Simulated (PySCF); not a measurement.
## NMR shielding calculation, with input and output: C$_{6}$H$_{6}$

The run: NMR shielding calculation of C$_{6}$H$_{6}$, SMILES C#CCCC#C. Method and program: GIAO KT2/pcSseg-1 NMR shielding, non-relativistic, gas phase (PySCF 2.14.0).

The geometry comes from this level: GFN2-xTB, MD frame at 4200 fs, 450 K. Figures and captions count atoms from 1; the log counts them from 0 in places.

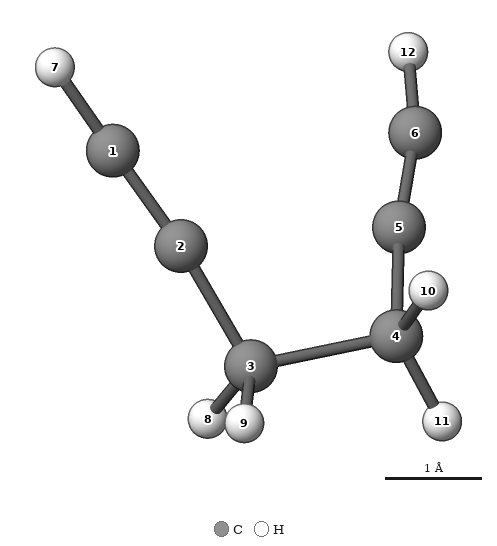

Figure 1. The input geometry (ball-and-stick view, seen at a tilt; atoms are numbered from 1 in the order of the input). Bond lengths as drawn: C–C 1.20 to 1.55 Å and C–H 1.06 to 1.12 Å.

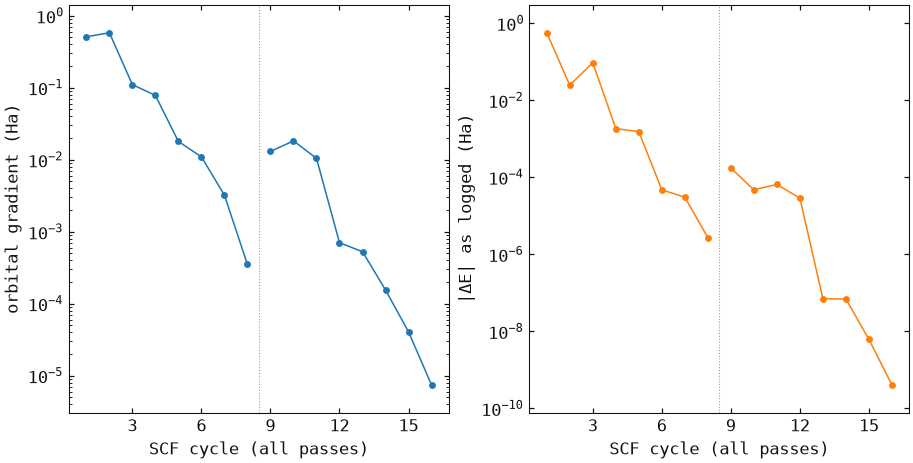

Figure 2. Convergence of the self-consistent field: orbital gradient and size of the energy change against the SCF cycle. The dotted line marks the change from a coarse to the final integration grid. The first 8 cycles use a coarse grid, the final grid takes over at cycle 9, and the field converges after 16 cycles in all.

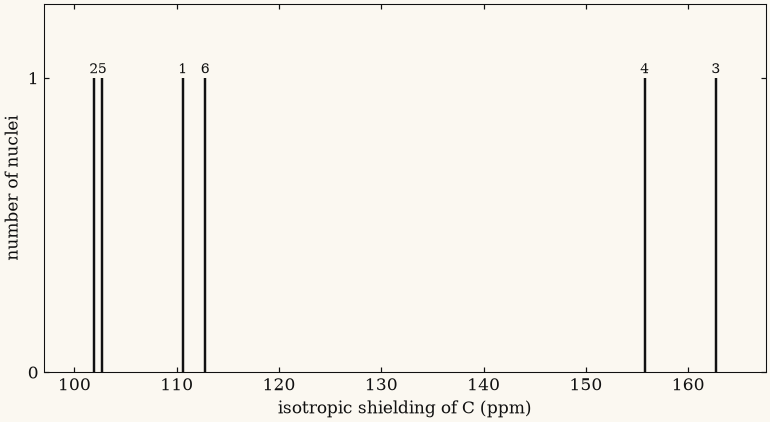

Figure 3. Isotropic shieldings of the carbon nuclei in this fixed geometry, labelled by atom number; shielding grows to the right, so chemical shift grows to the left. The least shielded is C2 (101.9 ppm), the most shielded C3 (162.7 ppm).

The input that produced these results follows, with the program's output.

Input file
```
{"job": {"kind": "nmr", "xc": "KT2", "basis": "pcSseg-1", "pop": false}, "charge": 0, "multiplicity": 1}
C      4.176442     2.910856    -0.578623
C      4.042087     2.010774     0.254762
C      3.911260     1.041498     1.357397
C      2.984800    -0.113479     0.894918
C      1.773731     0.659240     0.389330
C      0.818288     1.124386    -0.174799
H      4.422721     3.615235    -1.393100
H      3.709316     1.536429     2.275552
H      4.846201     0.549141     1.465431
H      3.405853    -0.600774    -0.024475
H      2.785911    -0.705988     1.759728
H      0.043508     1.739608    -0.582403
```

The first line tells a small driver script what to run in PySCF; the rest is the geometry in Å.

Launched with:
```bash
OMP_NUM_THREADS=1 python <driver script> task.json out
```

Output
```
coarse grid: 10240 points
cycle   1  E = -236.1491409321  dE =  5.599e-01  |g| = 5.070e-01  |ddm| = 3.409e+00
cycle   2  E = -236.1248072381  dE =  2.433e-02  |g| = 5.776e-01  |ddm| = 1.687e+00
cycle   3  E = -236.2183247894  dE = -9.352e-02  |g| = 1.100e-01  |ddm| = 1.038e+00
cycle   4  E = -236.2201468532  dE = -1.822e-03  |g| = 7.779e-02  |ddm| = 1.442e-01
cycle   5  E = -236.2216622858  dE = -1.515e-03  |g| = 1.784e-02  |ddm| = 6.944e-02
cycle   6  E = -236.2217090854  dE = -4.680e-05  |g| = 1.091e-02  |ddm| = 2.025e-02
cycle   7  E = -236.2217391124  dE = -3.003e-05  |g| = 3.205e-03  |ddm| = 1.050e-02
cycle   8  E = -236.2217417958  dE = -2.683e-06  |g| = 3.493e-04  |ddm| = 2.878e-03
final grid: 99480 points
cycle   9  E = -236.2264082633  dE = -1.717e-04  |g| = 1.295e-02  |ddm| = 8.679e-02
cycle  10  E = -236.2263614350  dE =  4.683e-05  |g| = 1.820e-02  |ddm| = 3.186e-02
cycle  11  E = -236.2264257185  dE = -6.428e-05  |g| = 1.040e-02  |ddm| = 2.350e-02
cycle  12  E = -236.2264540949  dE = -2.838e-05  |g| = 7.007e-04  |ddm| = 7.979e-03
cycle  13  E = -236.2264541646  dE = -6.968e-08  |g| = 5.250e-04  |ddm| = 1.535e-03
cycle  14  E = -236.2264542329  dE = -6.830e-08  |g| = 1.546e-04  |ddm| = 4.598e-04
cycle  15  E = -236.2264542390  dE = -6.102e-09  |g| = 4.044e-05  |ddm| = 1.701e-04
cycle  16  E = -236.2264542394  dE = -4.014e-10  |g| = 7.410e-06  |ddm| = 4.591e-05
converged SCF energy = -236.2264542394

GIAO shielding tensors (ppm)
atom      isotropic    diamagn.    paramagn.     s11        s22        s33       span
  0 C      110.582     256.909    -146.327     41.443     44.506    245.799    204.356
  1 C      101.896     259.462    -157.566      3.616     10.777    291.293    287.677
  2 C      162.706     250.280     -87.573    143.356    163.969    180.794     37.438
  3 C      155.739     247.602     -91.863    143.430    158.220    165.566     22.137
  4 C      102.728     272.742    -170.014      0.917     18.032    289.233    288.316
  5 C      112.789     260.864    -148.075     41.987     49.256    247.123    205.136
  6 H       28.064      30.604      -2.539     23.127     23.461     37.605     14.477
  7 H       29.581      27.232       2.349     24.903     28.095     35.745     10.842
  8 H       29.601      20.478       9.123     24.830     28.261     35.711     10.881
  9 H       27.816      29.538      -1.722     23.945     26.284     33.218      9.273
 10 H       29.395      32.423      -3.028     25.063     27.533     35.590     10.527
 11 H       29.216      34.979      -5.762     24.136     24.530     38.983     14.847
```

Summary

```csv
quantity,value
outcome,converged
total energy,−236.226454 hartree
HOMO,−6.14 eV
LUMO,−0.40 eV
dipole moment,1.02 D
"isotropic shielding, C",101.9 to 162.7 ppm
"isotropic shielding, H",27.8 to 29.6 ppm
hardware,"1 CPU thread, shared host"
wall time,16 s
peak memory,0.58 GiB
```

Hardware used: one thread of AMD EPYC 7B13. The machine was shared with other jobs.
